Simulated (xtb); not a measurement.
## SiH2Br2: molecular dynamics (part 1 of 4)

- system: SiH2Br2, multiplicity 3, SMILES Br[SiH2]Br
- method: GFN2-xTB (xtb 6.7.1)

The geometry was optimised with GFN2-xTB.

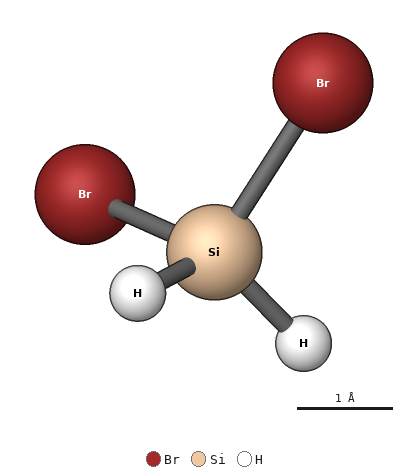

Fig. 1: The starting structure (ball-and-stick view, seen at a tilt).

## The input (input.xyz)
```
5
Br2H2Si
Br    -1.653791    -1.229202     0.342062
Si     0.207020    -0.073669     0.060436
Br    -0.298294     1.776023    -1.039889
H      1.096561    -0.854638    -0.770288
H      0.698404     0.307787     1.366179
```

## File detailed.inp
```
$md
   temp=700
   time=0.1
   step=2
   dump=4
   hmass=2
   shake=2
   nvt=false
$end
```

Machine: 1 thread of Intel Xeon (Sapphire Rapids), 16 GiB of memory available, shared host.

Command:
```bash
xtb -I detailed.inp --uhf 2 --omd --parallel 1 -- input.xyz | tee xtb.out
```

## What the program printed
```
* xtb version 6.7.1
   ID    Z sym.   atoms
    1   35 Br     1, 3
    2   14 Si     2
    3    1 H      4, 5

           -------------------------------------------------
          |                Calculation Setup                |
           -------------------------------------------------

          program call               : xtb -I detailed.inp --uhf 2 --omd --parallel 1 -- input.xyz
          coordinate file            : input.xyz
          omp threads                :                     1

           -------------------------------------------------
          |                 G F N 2 - x T B                 |
           -------------------------------------------------

      * Hamiltonian:
        H0-scaling (s, p, d)           1.850000    2.230000    2.230000
        zeta-weighting                 0.500000
      * Dispersion:
        s8                             2.700000
        a1                             0.520000
        a2                             5.000000
        s9                             5.000000
      * Repulsion:
        kExp                           1.500000    1.000000
        rExp                           1.000000
      * Coulomb:
        alpha                          2.000000
        third order                    shell-resolved
        anisotropic                    true
        a3                             3.000000
        a5                             4.000000
        cn-shift                       1.200000
        cn-exp                         4.000000
        max-rad                        5.000000

          ...................................................
          :                      SETUP                      :
          :.................................................:
          :  # basis functions                  32          :
          :  # atomic orbitals                  29          :
          :  # shells                           11          :
          :  # electrons                        20          :
          :  max. iterations                   250          :
          :  Hamiltonian                  GFN2-xTB          :
          :  restarted?                      false          :
          :  GBSA solvation                  false          :
          :  PC potential                    false          :
          :  electronic temp.          300.0000000     K    :
          :  accuracy                    1.0000000          :
          :  -> integral cutoff          0.2500000E+02      :
          :  -> integral neglect         0.1000000E-07      :
          :  -> SCF convergence          0.1000000E-05 Eh   :
          :  -> wf. convergence          0.1000000E-03 e    :
          :  Broyden damping             0.4000000          :
          :  net charge                          0          :
          :  unpaired electrons                  2          :
          ...................................................

 iter      E             dE          RMSdq      gap      omega  full diag
   1    -10.7980127 -0.107980E+02  0.917E+00    0.01       0.0  T
   2    -10.8226300 -0.246173E-01  0.745E+00    0.10       1.0  T
   3    -10.8074426  0.151874E-01  0.600E+00    0.18       1.0  T
   4    -10.7175988  0.898438E-01  0.906E+00    0.28       1.0  T
   5    -10.7546117 -0.370130E-01  0.583E+00    0.33       1.0  T
   6    -10.7424691  0.121426E-01  0.819E+00    0.46       1.0  T
   7    -10.7547072 -0.122381E-01  0.761E+00    0.45       1.0  T
   8    -10.8182533 -0.635461E-01  0.302E+00    0.46       1.0  T
   9    -10.8117952  0.645807E-02  0.284E+00    0.42       1.0  T
  10    -10.8052642  0.653097E-02  0.324E+00    0.43       1.0  T
  11    -10.8138437 -0.857946E-02  0.269E+00    0.44       1.0  T
  12    -10.8225077 -0.866402E-02  0.239E+00    0.45       1.0  T
  13    -10.8260346 -0.352692E-02  0.220E+00    0.46       1.0  T
  14    -10.8252199  0.814761E-03  0.238E+00    0.46       1.0  T
  15    -10.8276643 -0.244444E-02  0.162E+00    0.45       1.0  T
  16    -10.7735623  0.541020E-01  0.812E+00    0.45       1.0  T
  17    -10.8043785 -0.308162E-01  0.490E+00    0.45       1.0  T
  18    -10.8250425 -0.206640E-01  0.276E+00    0.46       1.0  T
  19    -10.8273464 -0.230388E-02  0.106E+00    0.45       1.0  T
  20    -10.8283696 -0.102320E-02  0.198E+00    0.46       1.0  T
  21    -10.8288263 -0.456718E-03  0.120E+00    0.46       1.0  T
  22    -10.8284131  0.413187E-03  0.146E+00    0.46       1.0  T
  23    -10.8288831 -0.469974E-03  0.953E-01    0.45       1.0  T
  24    -10.8289648 -0.817455E-04  0.604E-01    0.45       1.0  T
  25    -10.8288386  0.126210E-03  0.473E-01    0.45       1.0  T
  26    -10.8288024  0.362580E-04  0.485E-01    0.45       1.0  T
  27    -10.8287790  0.233112E-04  0.495E-01    0.45       1.0  T
  28    -10.8287939 -0.148554E-04  0.485E-01    0.45       1.0  T
  29    -10.8288837 -0.898438E-04  0.425E-01    0.45       1.0  T
  30    -10.8290029 -0.119134E-03  0.368E-01    0.46       1.0  T
  31    -10.8290149 -0.120708E-04  0.304E-01    0.46       1.0  T
  32    -10.8290456 -0.306697E-04  0.137E-01    0.47       1.0  T
  33    -10.8288806  0.164999E-03  0.445E-01    0.47       1.0  T
  34    -10.8290555 -0.174930E-03  0.114E-01    0.47       1.0  T
  35    -10.8290576 -0.200984E-05  0.443E-02    0.47       1.0  T
  36    -10.8290125  0.450743E-04  0.203E-01    0.47       1.0  T
  37    -10.8290486 -0.360833E-04  0.937E-02    0.47       1.0  T
  38    -10.8290503 -0.171981E-05  0.785E-02    0.47       1.0  T
  39    -10.8290537 -0.345273E-05  0.548E-02    0.47       1.0  T
  40    -10.8290581 -0.432924E-05  0.102E-02    0.47       4.4  T
  41    -10.8290582 -0.877315E-07  0.906E-03    0.47       4.9  T
  42    -10.8290583 -0.177753E-06  0.480E-03    0.47       9.3  T
  43    -10.8290584 -0.247540E-07  0.252E-03    0.47      17.7  T
  44    -10.8290584 -0.917235E-08  0.899E-04    0.47      49.7  T
  45    -10.8290584  0.201220E-09  0.533E-04    0.47      83.9  T

   *** convergence criteria satisfied after 45 iterations ***

         #    Occupation            Energy/Eh            Energy/eV
      -------------------------------------------------------------
         1        2.0000           -0.8741822             -23.7877
       ...           ...                  ...                  ...
         5        2.0000           -0.4702082             -12.7950
         6        2.0000           -0.4667924             -12.7021
         7        1.9997           -0.4481657             -12.1952
         8        1.9015           -0.4426822             -12.0460
         9        1.7935           -0.4418581             -12.0236
        10        1.3053           -0.4397978             -11.9675
        11        0.9999           -0.2095504              -5.7022 (HOMO)
        12        0.0001           -0.1923164              -5.2332 (LUMO)
        13                         -0.1701280              -4.6294
        14                         -0.1227315              -3.3397
        15                         -0.0646510              -1.7592
        16                         -0.0478367              -1.3017
       ...                                ...                  ...
        29                          1.0544776              28.6938
      -------------------------------------------------------------
                  HL-Gap            0.0172340 Eh            0.4690 eV
             Fermi-level           -0.3207562 Eh           -8.7282 eV

 transition dipole moment (au) for excitation:          10          11
     X       Y       Z
  -0.0636   0.1862   0.3423  total (au/Debye):    0.395   1.004
 dE (eV)             :    6.265
 oscillator strength :  0.33844E-01

 SCC (total)                   0 d,  0 h,  0 min,  0.010 sec
 SCC setup                      ...        0 min,  0.000 sec (  0.649%)
 Dispersion                     ...        0 min,  0.000 sec (  0.149%)
 classical contributions        ...        0 min,  0.000 sec (  0.091%)
 integral evaluation            ...        0 min,  0.001 sec (  7.300%)
 iterations                     ...        0 min,  0.007 sec ( 69.211%)
 molecular gradient             ...        0 min,  0.001 sec ( 11.128%)
 printout                       ...        0 min,  0.001 sec ( 11.386%)

         :::::::::::::::::::::::::::::::::::::::::::::::::::::
         ::                     SUMMARY                     ::
         :::::::::::::::::::::::::::::::::::::::::::::::::::::
         :: total energy             -10.791808274831 Eh    ::
         :: gradient norm              0.093200559604 Eh/a0 ::
         :: HOMO-LUMO gap              0.468961234954 eV    ::
         ::.................................................::
         :: SCC energy               -10.829057713693 Eh    ::
         :: -> isotropic ES            0.011465643933 Eh    ::
         :: -> anisotropic ES          0.001719031116 Eh    ::
         :: -> anisotropic XC         -0.015460040231 Eh    ::
         :: -> dispersion             -0.003527084035 Eh    ::
         :: repulsion energy           0.037249438862 Eh    ::
         :: add. restraining           0.000000000000 Eh    ::
         :: total charge               0.000000000000 e     ::
         :::::::::::::::::::::::::::::::::::::::::::::::::::::

      -----------------------------------------------------------
     |                   =====================                   |
     |                        A N C O P T                        |
     |                   =====================                   |
     |               Approximate Normal Coordinate               |
     |                Rational Function Optimizer                |
      -----------------------------------------------------------
      -----------------------------------------------------------
     |                   =====================                   |
     |                        A N C O P T                        |
     |                   =====================                   |
     |               Approximate Normal Coordinate               |
     |                Rational Function Optimizer                |
      -----------------------------------------------------------

          ...................................................
          :                      SETUP                      :
          :.................................................:
          :   optimization level             loose          :
          :   max. optcycles                   200          :
          :   ANC micro-cycles                  20          :
          :   degrees of freedom                 9          :
          :.................................................:
          :   RF solver                   davidson          :
          :   write xtbopt.log                true          :
          :   linear?                        false          :
          :   energy convergence         0.5000000E-04 Eh   :
          :   grad. convergence          0.4000000E-02 Eh/α :
          :   maxmium RF displ.          1.0000000          :
          :   Hlow (freq-cutoff)         0.1000000E-01      :
          :   Hmax (freq-cutoff)         5.0000000          :
          :   S6 in model hess.         20.0000000          :
          ...................................................

generating ANC from exact Hessian ...
Using Lindh-Hessian (1995)
 Shifting diagonal of input Hessian by    9.5529080493642893E-003
 Lowest  eigenvalues of input Hessian
    0.000000    0.000000    0.000000    0.000000    0.000000    0.000000
    0.010000    0.014591    0.015613    0.017854    0.034560    0.119918
    0.194529    0.452382    0.657105
 Highest eigenvalues
    0.017854    0.034560    0.119918    0.194529    0.452382    0.657105

........................................................................
.............................. CYCLE    1 ..............................
........................................................................

 iter      E             dE          RMSdq      gap      omega  full diag
   1    -10.8290584 -0.108291E+02  0.574E-04    0.47       0.0  T
   2    -10.8290583  0.633924E-07  0.487E-03    0.47       9.2  T
   3    -10.8290584 -0.622293E-07  0.850E-04    0.47      52.6  T
   4    -10.8290584 -0.141531E-08  0.307E-04    0.47     145.5  T
     SCC iter.                  ...        0 min,  0.001 sec
     gradient                   ...        0 min,  0.001 sec
 * total energy  :   -10.7918083 Eh     change       -0.2488818E-09 Eh
   gradient norm :     0.0932012 Eh/α   predicted     0.0000000E+00 (-100.00%)
   displ. norm   :     0.5519091 α      lambda       -0.4608945E-01
   maximum displ.:     0.4630443 α      in ANC's #6, #1, #5, ...

........................................................................
.............................. CYCLE    2 ..............................
........................................................................

 iter      E             dE          RMSdq      gap      omega  full diag
   1    -10.8407634 -0.108408E+02  0.515E+00    0.68       0.0  T
   2    -10.7620993  0.786640E-01  0.557E+00    0.75       1.0  T
   3    -10.7848067 -0.227073E-01  0.631E+00    0.60       1.0  T
   4    -10.8206574 -0.358507E-01  0.325E+00    0.67       1.0  T
   5    -10.7773618  0.432956E-01  0.494E+00    0.71       1.0  T
   6    -10.7812090 -0.384728E-02  0.471E+00    0.70       1.0  T
   7    -10.8184047 -0.371957E-01  0.322E+00    0.69       1.0  T
   8    -10.8123531  0.605162E-02  0.483E+00    0.68       1.0  T
   9    -10.8116767  0.676354E-03  0.369E+00    0.68       1.0  T
  10    -10.8127482 -0.107146E-02  0.386E+00    0.69       1.0  T
  11    -10.8466786 -0.339304E-01  0.953E-01    0.70       1.0  T
  12    -10.8465702  0.108340E-03  0.805E-01    0.70       1.0  T
  13    -10.8481069 -0.153666E-02  0.299E-01    0.70       1.0  T
  14    -10.8473680  0.738860E-03  0.514E-01    0.70       1.0  T
  15    -10.8449731  0.239496E-02  0.104E+00    0.70       1.0  T
  16    -10.8475755 -0.260240E-02  0.484E-01    0.70       1.0  T
  17    -10.8480599 -0.484391E-03  0.223E-01    0.70       1.0  T
  18    -10.8480300  0.298711E-04  0.249E-01    0.70       1.0  T
  19    -10.8482003 -0.170278E-03  0.184E-02    0.70       2.4  T
  20    -10.8481873  0.130264E-04  0.726E-02    0.70       1.0  T
  21    -10.8481540  0.332736E-04  0.129E-01    0.70       1.0  T
  22    -10.8481916 -0.376368E-04  0.557E-02    0.70       1.0  T
  23    -10.8482006 -0.900607E-05  0.103E-02    0.70       4.3  T
  24    -10.8482008 -0.214201E-06  0.441E-03    0.70      10.1  T
  25    -10.8482009 -0.375893E-07  0.133E-03    0.70      33.6  T
  26    -10.8482009  0.324787E-08  0.248E-03    0.70      18.0  T
  27    -10.8482009  0.248938E-07  0.323E-03    0.70      13.8  T
  28    -10.8482009 -0.270893E-07  0.116E-03    0.70      38.7  T
  29    -10.8482009 -0.389448E-08  0.188E-04    0.70     237.4  T
  30    -10.8482009  0.175238E-08  0.792E-04    0.70      56.5  T
     SCC iter.                  ...        0 min,  0.004 sec
     gradient                   ...        0 min,  0.001 sec
 * total energy  :   -10.8243785 Eh     change       -0.3257022E-01 Eh
   gradient norm :     0.0578720 Eh/α   predicted    -0.3006423E-01 (  -7.69%)
   displ. norm   :     0.5153215 α      lambda       -0.2696769E-01
   maximum displ.:     0.3695661 α      in ANC's #6, #7, #5, ...

........................................................................
.............................. CYCLE    3 ..............................
........................................................................
```

Timing: the xtb run behind this (5 atoms in its input) needed 0.33 s (wall time) on one thread of Intel Xeon Platinum 8488C (Sapphire Rapids). The machine was shared with other jobs.
